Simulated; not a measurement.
**Single-point calculation of C2O2W (charge +2)**

System: C2O2W, charge +2.
Method: RKS PBE0-D4/def2-SVP.

The geometry comes from this level: PBE0-D4/def2-TZVPP.

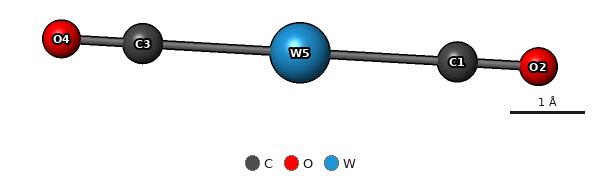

**Figure 1.** The structure as given in the input (ball-and-stick view, seen at a tilt; atoms are numbered from 1 in the order of the input). Sticks mark near contacts. Bond lengths as drawn: C–O 1.11 Å and C–W 2.16 Å.

**Key numbers**

| quantity | value |
| --- | --- |
| outcome | converged |
| total energy | −7955.2802 eV |
| mean-field energy | −7955.2089 eV |
| SCF solution under orbital rotations | stable |
| hardware | 4 threads of AMD EPYC (Zen 5), 32 GiB of memory available, shared host |
| wall time | 0.84 s (CPU time 2.8 s) |
| peak memory | 0.19 GiB |

**The input**
```yaml
crystal:
  periodic: [false, false, false]
  atoms:
    - { symbol: C, position_ang: [6.2e-07, -5.6e-07, -2.15718552] }
    - { symbol: O, position_ang: [-4.2e-07, 3.7e-07, -3.27024056] }
    - { symbol: C, position_ang: [-6.2e-07, 5.6e-07, 2.15718552] }
    - { symbol: O, position_ang: [4.2e-07, -3.7e-07, 3.27024056] }
    - { symbol: W, position_ang: [0.0, 0.0, 0.0] }
total_charge: 2
basis:
  gaussian: { orbitals: def2-SVP }
hamiltonian:
  xc: pbe0
  dispersion: d4
```

Launch command:
```bash
dft run input.yaml --threads 4 --pin off --max-ram 10240MiB --backend cpu --events-out ev --progress --plain --runs-dir out
```

**Log**
```
Engine: dft, x86_64-unknown-linux-gnu
Functional definition: PBE0
  parameter a = 0.25
  parameter kappa = 0.804
  parameter beta = 0.06672455060314922
  exchange = (1 - a)*pbe_x(kappa = kappa, mu = beta*pi^2/3) + a*exact_x
  correlation = pbe_c(beta = beta)
949 factors; their error is unknown
mean field evaluation 1: about -7915.2123 eV, gradient 1.3e2 eV
mean field evaluation 2: about -7310.4549 eV, gradient 3.9e2 eV
mean field evaluation 4: about -7953.9813 eV, gradient 1.9e1 eV
mean field evaluation 8: about -7954.7381 eV, gradient 1.4e-2 eV
mean field evaluation 16: about -7954.7960 eV, gradient 4.8e-5 eV
mean field evaluation 32: about -7915.2123 eV, gradient 1.3e2 eV
mean field -7955.20887388 eV, -292.3485338807 hartree, gradient 2.2e-5 eV, S^2 0.000000; 5 other end points of the search recorded, 0 dependent functions left out
reference -7955.20889627 eV, -292.3485347035 hartree; 20, 20 occupied and 68, 68 virtual orbitals, 949 factors
Total energy: -7955.28016818 eV, -292.3511538981 hartree
```
